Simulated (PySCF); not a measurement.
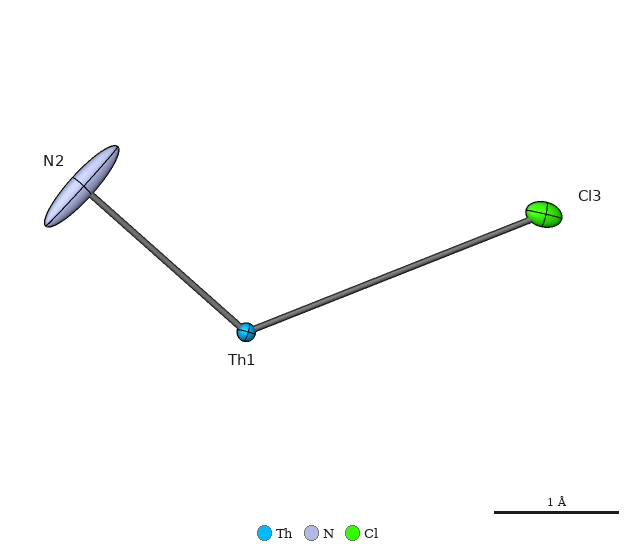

Displacement ellipsoids at the 50 % level, enlarged 2 times, from the internal vibrations of the free molecule (harmonic, no overall translation or rotation; no half-axis is drawn under 0.075 Å). The species is neutral and a spin singlet. Vibrations computed with RKS-based PBE0, Th Stuttgart RSC 1997 with ECP60, N def2-SVP, Cl def2-SVP; scalar-relativistic core potentials; density fitting (PySCF 2.14.0). Temperature: 200 K.

> Which atom has the largest mean-square displacement?

N2, with U_eq = 0.0071 Å².

Give the displacement parameters, one line for each set of equivalent atoms.

```csv
atom,U_eq (Å²),rms amplitudes (Å)
Th1,0.00005,"0.000, 0.005, 0.011"
N2,0.0071,"0.000, 0.034, 0.142"
Cl3,0.0012,"0.000, 0.032, 0.049"
```

The search tried a few shapes and spins; others may lie lower.

Run time: the PySCF run behind this (3 atoms in its input) took 42 s (wall time) on 4 threads (processor not recorded).
